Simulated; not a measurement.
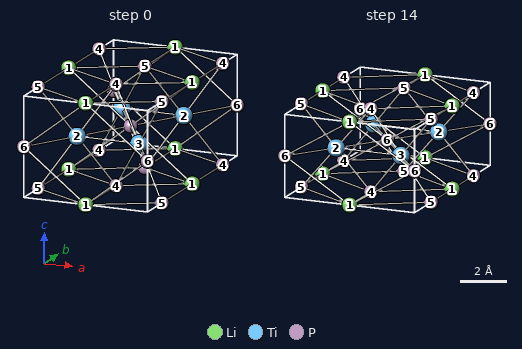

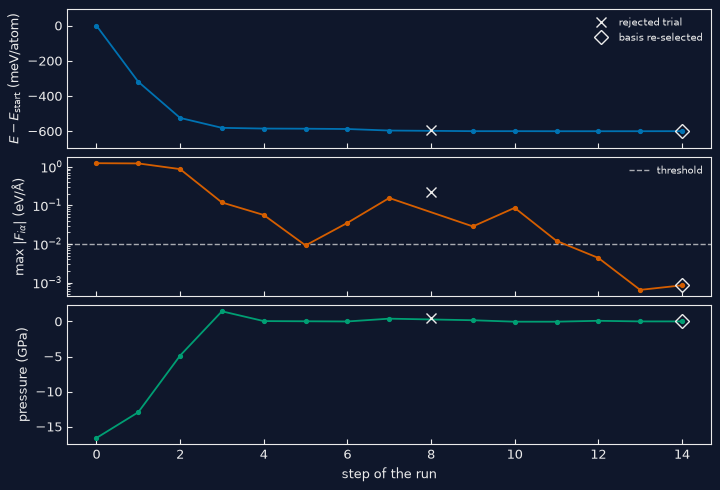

First and last geometry of a relaxation of a crystal of LiTi₂P₃ (built on the CeAl2Cu3-65 type type), with the history of the run. The picture is a ball-and-stick view of the conventional cell (2 times the calculation's cell), seen slightly off an axis. Lengths and directions refer to the drawn axes.

The calculation used an electronic-structure code, DFT, PBEsol, plane waves, PAW.

Input file:
```yaml
crystal:
  lattice:
    - [2.93677153, -4.91137677, 0.0]
    - [2.93677153, 4.91137677, 0.0]
    - [0.0, 0.0, 4.59202678]
  atoms:
    - { symbol: Li, position: [0.5, 0.5, 0.0] }
    - { symbol: Ti, position: [0.0, 0.5, 0.5] }
    - { symbol: Ti, position: [0.5, 0.0, 0.5] }
    - { symbol: P, position: [0.16106691, 0.83893309, 0.0] }
    - { symbol: P, position: [0.83893309, 0.16106691, 0.0] }
    - { symbol: P, position: [0.0, 0.0, 0.5] }
kpoints:
  mp_grid: { grid: [4, 4, 4] }
hamiltonian:
  xc: pbesol
scf:
  occupations: { method: fermi_dirac, width: 0.03 }
relax:
  f_tol: 0.01
  cell: {}
  max_steps: 120
```

Command:
```bash
dft run input.yaml --threads 2 --pin off --max-ram 18432MiB --backend cpu --events-out ev --progress --plain --runs-dir out
```

Read the history and describe the run.

It converged. Over 12 accepted moves (14 points after the start) the energy falls by 600 meV per atom. The largest force component goes from 1.2 to 0.00085 eV/Å. Pressure: −16.61 GPa at the start and 0.01 GPa at the end. The line search rejected the trial step at point 8 of the run, counted from 0. At 1 point the geometry stayed and the basis and grid were re-selected for the new cell (energy shift of 0.4 meV per atom at most each time). The largest moves relative to the cell, 0.49 Å, are those of P4 and P5. P4 goes along −b. Ti and Li stay in place. The volume changes by −27.6 %, with a 5.874 → 6.159 Å (+4.9 %), b 9.823 → 8.282 Å (−15.7 %), c 4.592 → 3.761 Å (−18.1 %). Near-neighbour distances that change, for instance: Li1–P4 3.329 → 2.317 Å, Ti2–P4 2.862 → 2.443 Å, Ti2–P6 2.861 → 2.580 Å, Li1–P4 (another image) 3.336 → 3.579 Å. Among the angles between lasting bonds that change: Ti2–P4–Ti3 144.5° → 168.4°, Ti2–P4–Ti3 61.7° → 78.1°, Ti2–P6–Ti3 61.8° → 73.3°. The space group stays Cmmm (No. 65). Cost: 25 s on 2 threads of AMD EPYC 7R13 Processor (Zen 3), with other jobs on the host, peak memory 0.6 GiB.

```json
{"step": "0", "E − E(0), meV/atom": "0.00", "largest force component, eV/Å": "1.2352", "pressure, GPa": "-16.61", "volume, Å³/atom": "22.078", "note": ""}
{"step": "1", "E − E(0), meV/atom": "-318.95", "largest force component, eV/Å": "1.2182", "pressure, GPa": "-12.94", "volume, Å³/atom": "19.236", "note": ""}
{"step": "2", "E − E(0), meV/atom": "-524.30", "largest force component, eV/Å": "0.8684", "pressure, GPa": "-4.87", "volume, Å³/atom": "16.789", "note": ""}
{"step": "3", "E − E(0), meV/atom": "-580.67", "largest force component, eV/Å": "0.1187", "pressure, GPa": "1.44", "volume, Å³/atom": "15.632", "note": ""}
{"step": "4", "E − E(0), meV/atom": "-584.76", "largest force component, eV/Å": "0.0563", "pressure, GPa": "0.05", "volume, Å³/atom": "15.903", "note": ""}
{"step": "5", "E − E(0), meV/atom": "-585.59", "largest force component, eV/Å": "0.0092", "pressure, GPa": "0.02", "volume, Å³/atom": "15.955", "note": ""}
{"step": "6", "E − E(0), meV/atom": "-587.35", "largest force component, eV/Å": "0.0352", "pressure, GPa": "0.00", "volume, Å³/atom": "15.997", "note": ""}
{"step": "7", "E − E(0), meV/atom": "-595.96", "largest force component, eV/Å": "0.1550", "pressure, GPa": "0.39", "volume, Å³/atom": "16.048", "note": ""}
{"step": "8", "E − E(0), meV/atom": "-594.92", "largest force component, eV/Å": "0.2177", "pressure, GPa": "0.54", "volume, Å³/atom": "16.045", "note": "rejected"}
{"step": "9", "E − E(0), meV/atom": "-599.51", "largest force component, eV/Å": "0.0285", "pressure, GPa": "0.17", "volume, Å³/atom": "16.002", "note": ""}
{"step": "10", "E − E(0), meV/atom": "-599.54", "largest force component, eV/Å": "0.0862", "pressure, GPa": "-0.04", "volume, Å³/atom": "15.982", "note": ""}
{"step": "11", "E − E(0), meV/atom": "-599.85", "largest force component, eV/Å": "0.0120", "pressure, GPa": "-0.04", "volume, Å³/atom": "15.996", "note": ""}
{"step": "12", "E − E(0), meV/atom": "-599.86", "largest force component, eV/Å": "0.0044", "pressure, GPa": "0.09", "volume, Å³/atom": "15.971", "note": ""}
{"step": "13", "E − E(0), meV/atom": "-599.86", "largest force component, eV/Å": "0.0006", "pressure, GPa": "0.00", "volume, Å³/atom": "15.987", "note": ""}
{"step": "14", "E − E(0), meV/atom": "-599.51", "largest force component, eV/Å": "0.0008", "pressure, GPa": "0.01", "volume, Å³/atom": "15.987", "note": "same geometry, new basis"}
```
